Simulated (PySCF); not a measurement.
# C₂H₆N₂: electronic structure in real space, part 2 of 3

Aim: take C₂H₆N₂ and localise its valence orbitals, pull one bond apart with RHF, UHF and CASSCF and see where an electron leaves and enters.

PySCF 2.14.0; Gaussian basis, gas phase. Earlier steps stand in the parts before.

## Step 4: Stretching a bond (6-311g**)

The input, input.py:

```python
import numpy as np
from pyscf import gto, scf, mcscf

mol = gto.M(atom='''
C      1.78300     0.06958    -0.00027
N      0.44367    -0.43663    -0.00051
N     -0.44367     0.43663    -0.00051
C     -1.78300    -0.06958    -0.00027
H      2.28788    -0.33059     0.87975
H      2.28788    -0.33059    -0.88058
H      1.82571     1.16355     0.00606
H     -2.28788     0.33059     0.87975
H     -2.28788     0.33059    -0.88058
H     -1.82571    -1.16355     0.00606
''', basis='6-311g**', charge=0, spin=0, verbose=4)
# stretch the bond between atoms 1 and 2, from long to short, fragments rigid
a, b, move = 0, 1, [1, 2, 3, 7, 8, 9]
xyz = mol.atom_coords(unit='Angstrom')
u = xyz[b] - xyz[a]
r0 = np.linalg.norm(u)
rows, last, dm_u = [], None, None
for r in [4.12, 3.23, 2.65, 2.28, 1.98, 1.76, 1.62, 1.47, 1.35]:
    new = xyz.copy()
    new[move] += u / r0 * (r - r0)
    m = mol.set_geom_(new, unit='Angstrom', inplace=False)
    rhf = scf.RHF(m).density_fit(auxbasis='def2-universal-jkfit').run()
    uhf = scf.UHF(m).density_fit(auxbasis='def2-universal-jkfit').newton()
    if dm_u is None:
        c = rhf.mo_coeff
        h = m.nelectron // 2 - 1
        ca, cb = c.copy(), c.copy()
        ca[:, h], cb[:, h] = (c[:, h] + c[:, h + 1]) / 2**.5, (c[:, h] - c[:, h + 1]) / 2**.5
        dm_u = np.array([x[:, :h + 1] @ x[:, :h + 1].T for x in (ca, cb)])
    uhf.kernel(dm0=dm_u)
    for _ in range(3):
        c, _, stable, _ = uhf.stability(return_status=True)
        if stable:
            break
        uhf.kernel(c, uhf.mo_occ)
    dm_u = uhf.make_rdm1()
    mc = mcscf.CASSCF(rhf, 2, 2)
    mc.natorb = True
    mc.fix_spin_(ss=0)
    guess = mcscf.addons.make_natural_orbitals(uhf)[1] if last is None else mcscf.project_init_guess(mc, last.mo_coeff, last.mol)
    mc.kernel(guess)
    last = mc
    act = slice(mc.ncore, mc.ncore + mc.ncas)
    print('r %.3f  RHF %.6f  UHF %.6f  <S^2> %.3f  CASSCF %.6f  occupations' % (r, rhf.e_tot, uhf.e_tot, uhf.spin_square()[0], mc.e_tot), mc.mo_occ[act].round(4))
    rows.append((new, rhf.e_tot, uhf.e_tot, uhf.spin_square()[0], mc.e_tot, mc.mo_occ[act], mc.mo_coeff[:, act], dm_u[0] - dm_u[1], rhf.converged and uhf.converged and mc.converged))
    np.savez('result.npz', **{k: [row[i] for row in rows] for i, k in enumerate('xyz rhf uhf s2 cas occ c spin ok'.split())})
```

The run is started by

```console
$ OMP_NUM_THREADS=1 python input.py
```

The program printed:

```text
[ENV] PYSCF_TMPDIR <dir>
[ENV] PYSCF_MAX_MEMORY 1375
[INPUT] verbose = 4
[INPUT] num. atoms = 10
[INPUT] num. electrons = 32
[INPUT] charge = 0
[INPUT] spin (= nelec alpha-beta = 2S) = 0
[INPUT] symmetry False subgroup None
[INPUT] Mole.unit = angstrom
[INPUT] Symbol           X                Y                Z      unit          X                Y                Z       unit  Magmom
[INPUT]  1 C      1.783000000000   0.069580000000  -0.000270000000 AA    3.369381680100   0.131487143747  -0.000510226054 Bohr   0.0
[INPUT]  2 N      0.443670000000  -0.436630000000  -0.000510000000 AA    0.838414789686  -0.825111117769  -0.000963760324 Bohr   0.0
[INPUT]  3 N     -0.443670000000   0.436630000000  -0.000510000000 AA   -0.838414789686   0.825111117769  -0.000963760324 Bohr   0.0
[INPUT]  4 C     -1.783000000000  -0.069580000000  -0.000270000000 AA   -3.369381680100  -0.131487143747  -0.000510226054 Bohr   0.0
[INPUT]  5 H      2.287880000000  -0.330590000000   0.879750000000 AA    4.323466605870  -0.624724559520   1.662486558086 Bohr   0.0
[INPUT]  6 H      2.287880000000  -0.330590000000  -0.880580000000 AA    4.323466605870  -0.624724559520  -1.664055030770 Bohr   0.0
[INPUT]  7 H      1.825710000000   1.163550000000   0.006060000000 AA    3.450091882880   2.198790832238   0.011451740315 Bohr   0.0
[INPUT]  8 H     -2.287880000000   0.330590000000   0.879750000000 AA   -4.323466605870   0.624724559520   1.662486558086 Bohr   0.0
[INPUT]  9 H     -2.287880000000   0.330590000000  -0.880580000000 AA   -4.323466605870   0.624724559520  -1.664055030770 Bohr   0.0
[INPUT] 10 H     -1.825710000000  -1.163550000000   0.006060000000 AA   -3.450091882880  -2.198790832238   0.011451740315 Bohr   0.0

nuclear repulsion = 120.741526823401
number of shells = 56
number of NR pGTOs = 172
number of NR cGTOs = 108
basis = 6-311g**
ecp = {}
New geometry
   1 C      1.783000000000   0.069580000000  -0.000270000000 AA    3.369381680100   0.131487143747  -0.000510226054 Bohr
   2 N     -2.070915768958  -1.387036891583  -0.000960598870 AA   -3.913463630375  -2.621119849761  -0.001815268780 Bohr
   3 N     -2.958255768958  -0.513776891583  -0.000960598870 AA   -5.590293209746  -0.970897614223  -0.001815268780 Bohr
   4 C     -4.297585768958  -1.019986891583  -0.000720598870 AA   -8.121260100160  -1.927495875739  -0.001361734510 Bohr
   5 H      2.287880000000  -0.330590000000   0.879750000000 AA    4.323466605870  -0.624724559520   1.662486558086 Bohr
   6 H      2.287880000000  -0.330590000000  -0.880580000000 AA    4.323466605870  -0.624724559520  -1.664055030770 Bohr
   7 H      1.825710000000   1.163550000000   0.006060000000 AA    3.450091882880   2.198790832238   0.011451740315 Bohr
   8 H     -4.802465768958  -0.619816891583   0.879299401130 AA   -9.075345025930  -1.171284172472   1.661635049630 Bohr
   9 H     -4.802465768958  -0.619816891583  -0.881030598870 AA   -9.075345025930  -1.171284172472  -1.664906539226 Bohr
  10 H     -4.340295768958  -2.113956891583   0.005609401130 AA   -8.201970302940  -3.994799564230   0.010600231859 Bohr

******** <class 'pyscf.df.df_jk.DFRHF'> ********
method = DFRHF
initial guess = minao
damping factor = 0
level_shift factor = 0
DIIS = <class 'pyscf.scf.diis.CDIIS'>
diis_start_cycle = 1
diis_space = 8
diis_damp = 0
SCF conv_tol = 1e-09
SCF conv_tol_grad = None
SCF max_cycles = 50
direct_scf = False
Set gradient conv threshold to 3.16228e-05
Initial guess from minao.
******** <class 'pyscf.df.df.DF'> ********
auxbasis = def2-universal-jkfit
init E= -187.915335914396
[... the frontier-level lines of each cycle are left out ...]
cycle= 1 E= -187.590419858963  delta_E= 0.325  |g|= 0.739  |ddm|= 2.25
cycle= 2 E= -187.267181296396  delta_E= 0.323  |g|= 1.26  |ddm|= 1.94
cycle= 3 E= -187.833065472782  delta_E= -0.566  |g|= 0.172  |ddm|= 1.42
cycle= 4 E= -187.832043512638  delta_E= 0.00102  |g|= 0.217  |ddm|= 0.32
cycle= 5 E= -187.842782309675  delta_E= -0.0107  |g|= 0.0897  |ddm|= 0.101
cycle= 6 E= -187.845135373575  delta_E= -0.00235  |g|= 0.0243  |ddm|= 0.0718
cycle= 7 E= -187.845320120216  delta_E= -0.000185  |g|= 0.00422  |ddm|= 0.024
cycle= 8 E= -187.845329520967  delta_E= -9.4e-06  |g|= 0.00137  |ddm|= 0.00616
cycle= 9 E= -187.845331202112  delta_E= -1.68e-06  |g|= 0.00101  |ddm|= 0.00374
cycle= 10 E= -187.845331630806  delta_E= -4.29e-07  |g|= 0.00027  |ddm|= 0.00118
cycle= 11 E= -187.845331685861  delta_E= -5.51e-08  |g|= 8.3e-05  |ddm|= 0.000457
cycle= 12 E= -187.845331694541  delta_E= -8.68e-09  |g|= 5.6e-05  |ddm|= 0.000188
cycle= 13 E= -187.845331697611  delta_E= -3.07e-09  |g|= 1.32e-05  |ddm|= 0.00013
cycle= 14 E= -187.845331697799  delta_E= -1.89e-10  |g|= 2.61e-06  |ddm|= 3.23e-05
Extra cycle  E= -187.845331697802  delta_E= -2.56e-12  |g|= 2.53e-06  |ddm|= 4.84e-06
converged SCF energy = -187.845331697802

******** <class 'pyscf.soscf.newton_ah.SecondOrderDFUHF'> ********
method = SecondOrderDFUHF
initial guess = minao
damping factor = 0
level_shift factor = 0
DIIS = <class 'pyscf.scf.diis.CDIIS'>
diis_start_cycle = 1
diis_space = 8
diis_damp = 0
SCF conv_tol = 1e-09
SCF conv_tol_grad = None
SCF max_cycles = 50
direct_scf = False
number electrons alpha = 16  beta = 16
******** <class 'pyscf.df.df_jk.DFUHF'> Newton solver flags ********
SCF tol = 1e-09
conv_tol_grad = None
max. SCF cycles = 50
direct_scf = False
max_cycle_inner = 12
max_stepsize = 0.05
ah_start_tol = 1e+09
ah_level_shift = 0
ah_conv_tol = 1e-12
ah_lindep = 1e-14
ah_start_cycle = 1
ah_max_cycle = 40
ah_grad_trust_region = 2.5
kf_interval = 4
kf_trust_region = 5
canonicalization = True
Set conv_tol_grad to 3.16228e-05
******** <class 'pyscf.df.df.DF'> ********
auxbasis = def2-universal-jkfit
Initial guess E= -188.036059298483  |g|= 0.0738621
macro= 0  E= -188.051715355828  delta_E= -0.0156561  |g|= 0.0852483  3 KF 20 JK
macro= 1  E= -188.053514002419  delta_E= -0.00179865  |g|= 0.0223796  2 KF 6 JK
macro= 2  E= -188.054542974231  delta_E= -0.00102897  |g|= 0.000475337  4 KF 13 JK
macro= 3  E= -188.054543066129  delta_E= -9.18972e-08  |g|= 0.000128057  1 KF 6 JK
macro= 4  E= -188.054543066128  delta_E= 3.97904e-13  |g|= 1.10417e-05  1 KF 2 JK
Canonicalize SCF orbitals
macro X = 5  E=-188.054543066128  |g|= 1.10417e-05  total 12 KF 53 JK
converged SCF energy = -188.054543066128  <S^2> = 1.3479352  2S+1 = 2.5281893
uhf_internal: lowest eigs of H = [0.17433265 0.25570045 0.37977564]
<class 'pyscf.soscf.newton_ah.SecondOrderDFUHF'> wavefunction is stable in the internal stability analysis

******** <class 'pyscf.mcscf.df.DFCASSCF'> ********
CAS (1e+1e, 2o), ncore = 15, nvir = 91
max_cycle_macro = 50
max_cycle_micro = 4
conv_tol = 1e-07
conv_tol_grad = None
orbital rotation max_stepsize = 0.02
orbital rotation threshold for CI restart = 0.01
augmented hessian ah_max_cycle = 30
augmented hessian ah_conv_tol = 1e-12
augmented hessian ah_linear dependence = 1e-14
augmented hessian ah_level shift = 1e-08
...
converged SCF energy = -188.108756738743  <S^2> = 0.20458709  2S+1 = 1.3484615
uhf_internal: lowest eigs of H = [0.12126566 0.12351    0.27585599]
<class 'pyscf.soscf.newton_ah.SecondOrderDFUHF'> wavefunction is stable in the internal stability analysis

******** <class 'pyscf.mcscf.df.DFCASSCF'> ********
CAS (1e+1e, 2o), ncore = 15, nvir = 91
max_cycle_macro = 50
max_cycle_micro = 4
conv_tol = 1e-07
conv_tol_grad = None
orbital rotation max_stepsize = 0.02
orbital rotation threshold for CI restart = 0.01
augmented hessian ah_max_cycle = 30
augmented hessian ah_conv_tol = 1e-12
augmented hessian ah_linear dependence = 1e-14
augmented hessian ah_level shift = 1e-08
augmented hessian ah_start_tol = 2.5
augmented hessian ah_start_cycle = 3
augmented hessian ah_grad_trust_region = 3
kf_trust_region = 3
kf_interval = 4
ci_response_space = 4
ci_grad_trust_region = 3
with_dep4 0
natorb = True
canonicalization = True
sorting_mo_energy = False
ao2mo_level = 2
internal_rotation = False
******** <class 'pyscf.fci.addons.SpinPenaltyFCISolver'> ********
max. cycles = 50
conv_tol = 1e-08
davidson only = True
linear dependence = 1e-12
level shift = 0.001
max iter space = 12
nroots = 1
pspace_size = 400
spin = None
DFCASCI/DFCASSCF: density fitting for JK matrix and 2e integral transformation
CASCI E = -188.070050830393  S^2 = 0.0000000
Set conv_tol_grad to 0.000316228
macro iter   1 ( 16 JK    4 micro), CASSCF E = -188.122414822800  dE = -5.23639924e-02  S^2 = 0.0000000
               |grad[o]|=0.889  |grad[c]|=0.044  |ddm|=0.0264  |maxRot[o]|=0.0814
macro iter   2 ( 15 JK    4 micro), CASSCF E = -188.122655885199  dE = -2.41062398e-04  S^2 = 0.0000000
               |grad[o]|=0.037  |grad[c]|=0.00101  |ddm|=0.00173  |maxRot[o]|=0.0595
macro iter   3 (  7 JK    2 micro), CASSCF E = -188.122656269351  dE = -3.84152827e-07  S^2 = 0.0000000
               |grad[o]|=0.000214  |grad[c]|=2.02e-05  |ddm|=3.93e-05  |maxRot[o]|=0.00205
macro iter   4 (  3 JK    1 micro), CASSCF E = -188.122656270169  dE = -8.17408363e-10  S^2 = 0.0000000
               |grad[o]|=3.25e-05  |grad[c]|=9.21e-06  |ddm|=5.39e-06  |maxRot[o]|=8.08e-05
1-step CASSCF converged in   4 macro ( 41 JK  11 micro) steps
CASSCF canonicalization
Natural occ [1.98684566 0.01315434]
Natural orbital (expansion on meta-Lowdin AOs) in CAS space
               #1        #2
0 C 1s          -0.00230  -0.00050
0 C 2s           0.25645  -0.40664
0 C 3s          -0.03694   0.00434
0 C 4s           0.00572  -0.00779
0 C 2px          0.54878  -0.58154
0 C 2py          0.14970  -0.16180
0 C 2pz          0.00010  -0.00016
0 C 3px          0.07244  -0.09324
0 C 3py          0.03039  -0.02655
0 C 3pz          0.00009  -0.00012
0 C 4px         -0.00118   0.00628
0 C 4py          0.00037   0.00384
0 C 4pz          0.00001  -0.00003
0 C 3dxy        -0.01938   0.04665
0 C 3dyz        -0.00004   0.00004
0 C 3dz^2        0.02114  -0.05262
0 C 3dxz         0.00002  -0.00002
0 C 3dx2-y2     -0.03311   0.08182
1 N 1s          -0.00626   0.00065
1 N 2s           0.25265   0.38246
1 N 3s          -0.05049   0.01651
1 N 4s           0.01108   0.00378
1 N 2px         -0.60868  -0.45450
1 N 2py         -0.37184  -0.21850
1 N 2pz         -0.00014  -0.00003
1 N 3px         -0.02806  -0.09338
1 N 3py          0.02035  -0.10344
1 N 3pz          0.00000  -0.00004
1 N 4px          0.00522  -0.05341
1 N 4py          0.00613  -0.02330
1 N 4pz         -0.00000  -0.00001
1 N 3dxy        -0.03531  -0.08499
1 N 3dyz        -0.00000  -0.00003
1 N 3dz^2        0.02665   0.05286
1 N 3dxz        -0.00001  -0.00003
1 N 3dx2-y2     -0.01582  -0.02657
2 N 1s          -0.00022   0.00012
2 N 2s          -0.06796  -0.02002
2 N 3s          -0.02870   0.01639
2 N 4s           0.00734  -0.00297
2 N 2px          0.01111   0.05836
2 N 2py          0.02851   0.01522
2 N 2pz          0.00005  -0.00001
2 N 3px         -0.02658   0.00165
2 N 3py         -0.02325  -0.01406
2 N 3pz         -0.00001  -0.00002
2 N 4px         -0.00064  -0.01295
2 N 4py          0.00062   0.00526
2 N 4pz         -0.00001   0.00001
2 N 3dxy        -0.00251  -0.01841
2 N 3dyz        -0.00000  -0.00001
2 N 3dz^2        0.00346  -0.00491
2 N 3dxz        -0.00000   0.00001
2 N 3dx2-y2     -0.01338   0.01737
3 C 1s           0.00016   0.00006
3 C 2s           0.04720   0.01686
3 C 3s          -0.00055   0.01543
3 C 4s           0.00001  -0.00318
3 C 2px         -0.05305  -0.05005
3 C 2py         -0.00460   0.00352
3 C 2pz          0.00001   0.00006
3 C 3px         -0.00559   0.03066
3 C 3py         -0.00737  -0.01603
3 C 3pz          0.00001  -0.00003
3 C 4px          0.00394  -0.00589
3 C 4py          0.00127   0.00233
3 C 4pz          0.00001   0.00001
3 C 3dxy        -0.00313   0.01042
3 C 3dyz         0.00002  -0.00002
3 C 3dz^2        0.00029   0.00711
3 C 3dxz         0.00000   0.00001
3 C 3dx2-y2     -0.00066  -0.01020
4 H 1s           0.04500  -0.00209
4 H 2s          -0.01312  -0.00201
4 H 3s          -0.00348   0.00126
4 H 2px         -0.00765   0.01830
4 H 2py         -0.00195   0.00359
4 H 2pz         -0.00134   0.00162
5 H 1s           0.04524  -0.00236
5 H 2s          -0.01321  -0.00193
5 H 3s          -0.00352   0.00128
5 H 2px         -0.00764   0.01827
5 H 2py         -0.00198   0.00363
5 H 2pz          0.00134  -0.00164
6 H 1s           0.05977  -0.04544
6 H 2s          -0.01620  -0.00143
6 H 3s          -0.00766   0.00856
6 H 2px         -0.00700   0.01856
6 H 2py         -0.00508   0.01220
6 H 2pz         -0.00001   0.00002
7 H 1s           0.01463   0.00339
7 H 2s          -0.00903   0.00692
7 H 3s          -0.00106  -0.00062
7 H 2px         -0.00126   0.00443
7 H 2py          0.00026  -0.00154
7 H 2pz         -0.00081   0.00418
8 H 1s           0.01461   0.00337
8 H 2s          -0.00904   0.00695
8 H 3s          -0.00107  -0.00062
8 H 2px         -0.00126   0.00444
8 H 2py          0.00026  -0.00153
8 H 2pz          0.00080  -0.00417
9 H 1s           0.00390  -0.01772
9 H 2s          -0.01334   0.02753
9 H 3s          -0.00124   0.00497
9 H 2px         -0.00087  -0.01063
9 H 2py         -0.00088   0.00001
9 H 2pz         -0.00000   0.00002
<CAS-nat-orb|mo-hf>  16     6       -0.47739790
<CAS-nat-orb|mo-hf>  16     10      -0.46876974
<CAS-nat-orb|mo-hf>  16     16       0.41316824
<CAS-nat-orb|mo-hf>  17     41      -0.50125403
CASSCF energy = -188.122656270169
CASCI E = -188.122656270169  E(CI) = -2.35653047792874  S^2 = 0.0000000
r 1.350  RHF -188.107027  UHF -188.108757  <S^2> 0.205  CASSCF -188.122656  occupations [1.9868 0.0132]
```

It took 7.1 min on 1 thread of Arm Neoverse V1, shared host; peak memory 0.28 GiB.

## Step 5: Post-processing

Energies in eV, each from its own lowest point:

| C1–N2 (Å) | RHF | UHF | CASSCF | ⟨S²⟩ (UHF) | unpaired electrons (CASSCF) |
| --- | --- | --- | --- | --- | --- |
| 4.12 | 7.31 | 1.67 | 2.63 | 1.35 | 1.99 |
| 3.23 | 6.07 | 1.69 | 2.60 | 1.34 | 1.82 |
| 2.65 | 4.68 | 1.76 | 2.45 | 1.29 | 1.20 |
| 2.28 | 3.40 | 1.86 | 2.07 | 1.15 | 0.48 |
| 1.98 | 2.08 | 1.74 | 1.39 | 0.75 | 0.11 |
| 1.76 | 0.99 | 0.98 | 0.66 | 0.24 | 0.03 |
| 1.62 | 0.37 | 0.37 | 0.22 | 0.21 | 0.01 |
| 1.47 | 0.00 | 0.00 | 0.00 | 0.20 | 0.00 |
| 1.35 | 0.19 | 0.19 | 0.29 | 0.20 | 0.00 |

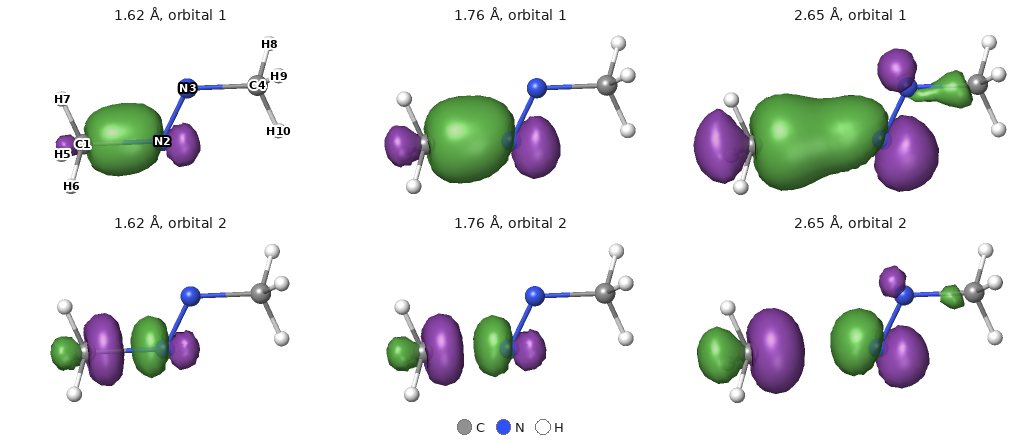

Rigid stretch of the C1–N2 bond. The two CASSCF(2,2) natural orbitals nearest half filling (orbital 1 the more occupied).

How do the occupations change along the stretch?

1.62 Å: 1.96 and 0.04; 1.76 Å: 1.94 and 0.06; 2.65 Å: 1.48 and 0.52. At the longest distance computed (4.12 Å) they are 1.06 and 0.94, and the effective number of unpaired electrons is 2.0.

UHF already breaks spin symmetry near equilibrium here (⟨S²⟩ = 0.20 at 1.47 Å).

How much energy does the stretch cost?

By CASSCF, 2.6 eV from the lowest point of the scan (1.47 Å) to 4.12 Å; RHF gives 7.3 eV from its own lowest point. The fragments aren't relaxed and dynamic correlation is missing, so this isn't a bond dissociation energy.

(Part 2 of 3 ends here.)
